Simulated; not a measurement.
**Geometry relaxation of AlHClO**

System: AlHClO, multiplicity 2.
Method: wB97X-V/def2-SVP, UKS.

Figures and captions count atoms from 1; the log counts them from 0 in places.

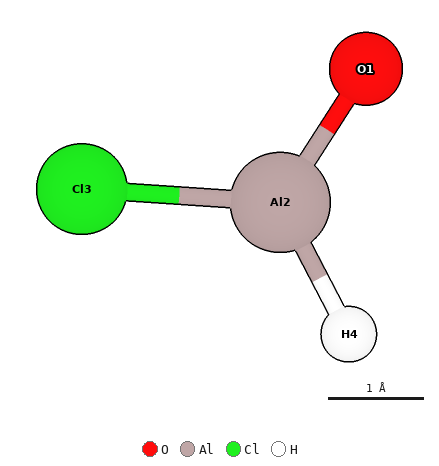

The structure as given in the input (ball-and-stick view, seen on its broad side; atoms are numbered from 1 in the order of the input). Sticks mark near contacts. Bond lengths as drawn: Al–Cl 2.10 Å, Al–H 1.56 Å and Al–O 1.67 Å.

## Input
```yaml
crystal:
  periodic: [false, false, false]
  atoms:
    - {symbol: O, position_ang: [0.645300, 0.052000, -0.246000]}
    - {symbol: Al, position_ang: [0.103400, -1.519700, -0.426600]}
    - {symbol: Cl, position_ang: [-1.829000, -2.007800, 0.224400]}
    - {symbol: H, position_ang: [1.038000, -2.593300, -1.072900]}
basis:
  gaussian: {orbitals: def2-SVP}
magnetization: {spin_polarized: true, initial_magnetization: 1}
hamiltonian: {xc: {name: wB97X-V}}
relax: {}
```

Run as:
```bash
dft run run.yaml --threads 1 --pin off --max-ram 3480MiB --events-out events.jsonl --progress --plain --runs-dir runs
```

## Log
```
The last accepted step is kept in runs//last_step.txt (removed where the run ends without a failure and the disk answers)
Functional definition: wB97X-V
  name "wB97X-V"
  parameter omega = 0.3/bohr
  parameter cx = 0.167
  parameter cx1 = 0.603
  parameter cx2 = 1.194
  parameter css0 = 0.556
  parameter css1 = -0.257
  parameter cos0 = 1.219
  parameter cos1 = -1.850
  parameter b = 6.0
  parameter c = 0.01
  exchange = spin_sum(e_x_unif_sr(omega)*poly(b97_u_x, 1 - cx, cx1, cx2)) + cx*exact_x_sr(omega) + exact_x_lr(omega)
  correlation = spin_sum(e_c_pw_same_spin*poly(b97_u_same, css0, css1))
      + integral(e_c_pw_opposite_spin*poly(b97_u_opposite, cos0, cos1)) + vv10(b, c)
532 factors; integrals over basis functions are off by at most 3.1e-4 eV
168 factors; integrals over basis functions are off by at most 1.1e-6 eV
mean field evaluation 1: about -21159.4409 eV, gradient 4.5e1 eV
mean field evaluation 2: about -21091.6638 eV, gradient 1.2e2 eV
mean field evaluation 4: about -21170.9544 eV, gradient 8.9e0 eV
mean field evaluation 8: about -21171.8967 eV, gradient 6.7e-1 eV
mean field evaluation 16: about -21171.9794 eV, gradient 4.6e-3 eV
mean field evaluation 32: about -21171.9794 eV, gradient 4.1e-5 eV
mean field -21171.97936623 eV, -778.0558908258 hartree, gradient 1.2e-6 eV, S^2 0.752844; 4 other end points of the search recorded, 0 dependent functions left out
the calculation of the forces begins
reference -21171.97936464 eV, -778.0558907676 hartree; 20, 19 occupied and 35, 36 virtual orbitals, 532 factors
relax step   1: F+E_penalty+E_count = -21171.97936623 eV  Δ(F+E_penalty+E_count) = +0.000e0 eV  max|allowed force component| = 2.138e0 eV/Å  Δτ_max = 0.0000 Å  (128 SCF iters, accepted)
these checks for a lower state are left out or cut short: starts, cluster_reference, orbital_swaps, neighbouring_geometries, increment
532 factors; integrals over basis functions are off by at most 3.2e-4 eV
168 factors; integrals over basis functions are off by at most 1.1e-6 eV
mean field -21172.03521423 eV, -778.0579432021 hartree, gradient 8.3e-6 eV, S^2 0.752889; 0 other end points of the search recorded, 0 dependent functions left out
the calculation of the forces begins
reference -21172.03521265 eV, -778.0579431441 hartree; 20, 19 occupied and 35, 36 virtual orbitals, 532 factors
relax step   2: F+E_penalty+E_count = -21172.03521423 eV  Δ(F+E_penalty+E_count) = -5.585e-2 eV  max|allowed force component| = 1.091e0 eV/Å  Δτ_max = 0.0278 Å  (56 SCF iters, accepted)
these checks for a lower state are left out or cut short: starts, cluster_reference, orbital_swaps, neighbouring_geometries, increment
532 factors; integrals over basis functions are off by at most 3.2e-4 eV
168 factors; integrals over basis functions are off by at most 1.1e-6 eV
mean field evaluation 64: about -21172.0567 eV, gradient 3.0e-5 eV
mean field -21172.05671097 eV, -778.0587331927 hartree, gradient 1.3e-5 eV, S^2 0.752959; 0 other end points of the search recorded, 0 dependent functions left out
the calculation of the forces begins
reference -21172.05670940 eV, -778.0587331351 hartree; 20, 19 occupied and 35, 36 virtual orbitals, 532 factors
relax step   3: F+E_penalty+E_count = -21172.05671097 eV  Δ(F+E_penalty+E_count) = -2.150e-2 eV  max|allowed force component| = 1.020e-1 eV/Å  Δτ_max = 0.0222 Å  (61 SCF iters, accepted)
these checks for a lower state are left out or cut short: starts, cluster_reference, orbital_swaps, neighbouring_geometries, increment
532 factors; integrals over basis functions are off by at most 3.2e-4 eV
168 factors; integrals over basis functions are off by at most 1.1e-6 eV
mean field -21172.05696969 eV, -778.0587427005 hartree, gradient 4.3e-6 eV, S^2 0.752968; 0 other end points of the search recorded, 0 dependent functions left out
the calculation of the forces begins
reference -21172.05696812 eV, -778.0587426428 hartree; 20, 19 occupied and 35, 36 virtual orbitals, 532 factors
relax step   4: F+E_penalty+E_count = -21172.05696969 eV  Δ(F+E_penalty+E_count) = -2.587e-4 eV  max|allowed force component| = 6.442e-3 eV/Å  Δτ_max = 0.0048 Å  (56 SCF iters, accepted)
532 factors; integrals over basis functions are off by at most 3.2e-4 eV
168 factors; integrals over basis functions are off by at most 1.1e-6 eV
mean field evaluation 96: about -21172.0570 eV, gradient 4.1e-3 eV
```

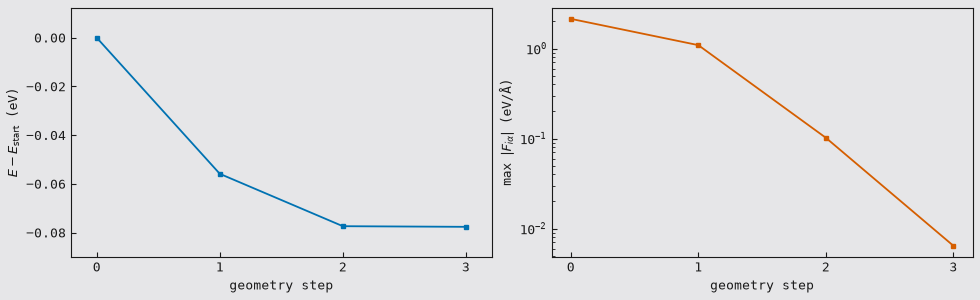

Progress of the relaxation, step by step (the first geometry is step 0 here and step 1 in the log).

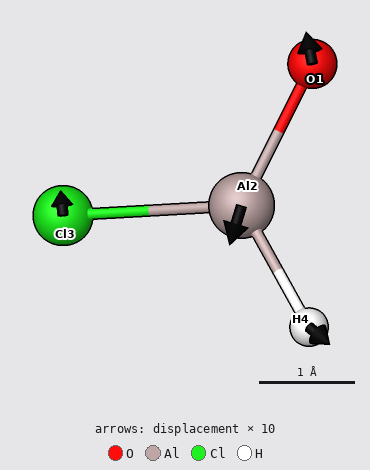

The starting structure with the displacements as black arrows, magnified 10 times (ball-and-stick view, seen at a tilt). The two geometries are laid on each other by the best rigid fit. The atom that moves furthest after the best rigid fit is Al2 (0.045 Å). By element the largest moves are Al 0.045 Å, O 0.036 Å, H 0.032 Å, Cl 0.028 Å. Among the contacts that change: O1–Al2 1.672 → 1.743 Å, Al2–Cl3 2.097 → 2.088 Å. Among the angles that change: Cl3–Al2–H4 121.3° → 124.9°, O1–Al2–Cl3 118.9° → 115.9°. Over 3 geometry steps the energy falls by 0.078 eV. Largest force component: 2.1 eV/Å at the start, 0.0064 eV/Å at the end. (Atoms are counted from 1 in the order of the input.)

```
mean field -21172.05696969 eV, -778.0587427005 hartree, gradient 4.3e-6 eV, S^2 0.752968; 5 other end points of the search recorded, 0 dependent functions left out
the calculation of the forces begins
reference -21172.05696812 eV, -778.0587426428 hartree; 20, 19 occupied and 35, 36 virtual orbitals, 532 factors
Total energy: -21172.05696812 eV, -778.0587426428 hartree
Atom 0 at     0.632378     0.083589    -0.232838 Å, force     0.002537     0.003422    -0.000105 eV/Å
Atom 1 at     0.096685    -1.562974    -0.434825 Å, force    -0.006442    -0.004318     0.001347 eV/Å
Atom 2 at    -1.835894    -1.983193     0.233381 Å, force     0.002197     0.000424    -0.000732 eV/Å
Atom 3 at     1.064530    -2.606222    -1.086818 Å, force     0.001709     0.000472    -0.000510 eV/Å
Dipole moment:     0.120548    -0.245608    -0.110438 e Å
```

## Trajectory as extended XYZ (Å, eV, eV/Å), 4 frames, from step=1 to step=4
```
4
Properties=species:S:1:pos:R:3:forces:R:3 step=1 energy=-21171.97937
O     0.6453    0.0520   -0.2460    0.6479   1.9905   0.2441
Al    0.1034   -1.5197   -0.4266   -0.8556  -2.1385  -0.1983
Cl   -1.8290   -2.0078    0.2244    0.1075   0.1251  -0.0114
H     1.0380   -2.5933   -1.0729    0.1002   0.0228  -0.0344
4
Properties=species:S:1:pos:R:3:forces:R:3 step=2 energy=-21172.03521
O     0.6326    0.0593   -0.2391    0.3324   1.0403   0.1301
Al    0.0982   -1.5466   -0.4313   -0.3742  -1.0914  -0.1263
Cl   -1.8351   -1.9855    0.2325    0.0376   0.0319  -0.0070
H     1.0620   -2.5961   -1.0832    0.0042   0.0193   0.0032
4
Properties=species:S:1:pos:R:3:forces:R:3 step=3 energy=-21172.05671
O     0.6291    0.0802   -0.2324    0.0392   0.1020   0.0101
Al    0.0974   -1.5632   -0.4352   -0.0304  -0.0964  -0.0121
Cl   -1.8352   -1.9800    0.2339   -0.0062  -0.0072   0.0006
H     1.0663   -2.6058   -1.0874   -0.0026   0.0016   0.0014
4
Properties=species:S:1:pos:R:3:forces:R:3 step=4 energy=-21172.05697
O     0.6324    0.0836   -0.2328    0.0025   0.0034  -0.0001
Al    0.0967   -1.5630   -0.4348   -0.0064  -0.0043   0.0013
Cl   -1.8359   -1.9832    0.2334    0.0022   0.0004  -0.0007
H     1.0645   -2.6062   -1.0868    0.0017   0.0005  -0.0005
```

## Key numbers

- outcome: converged
- total energy: −778.058743 hartree
- basis functions: 55
- largest force: 0.008 eV/Å
- ⟨S²⟩: 0.753
- SCF solution under orbital rotations: stable
- dipole moment: 1.42 D
- hardware: 1 thread of Arm Neoverse V2, 24 GiB of memory available, shared host
- wall time: 62 s
- peak memory: 0.22 GiB
